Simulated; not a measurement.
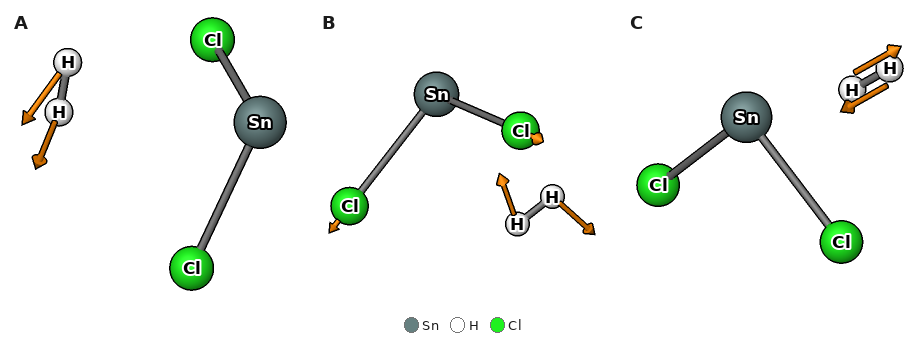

3 normal modes of one molecule or complex, as arrows. Harmonic vibrations computed with RKS PBE0-D4/def2-TZVP, core potentials on Sn at a stationary point of the same level.

### Match the panels to the wavenumbers 86 cm⁻¹, 356 cm⁻¹, 4362 cm⁻¹.

A: 86 cm⁻¹
B: 356 cm⁻¹
C: 4362 cm⁻¹, H–H stretching

Time and hardware: the PBE0-D4/def2-TZVP vibrational analysis behind this (5 atoms in its input) took 58 s on 2 threads (processor not recorded). The program was a development build.
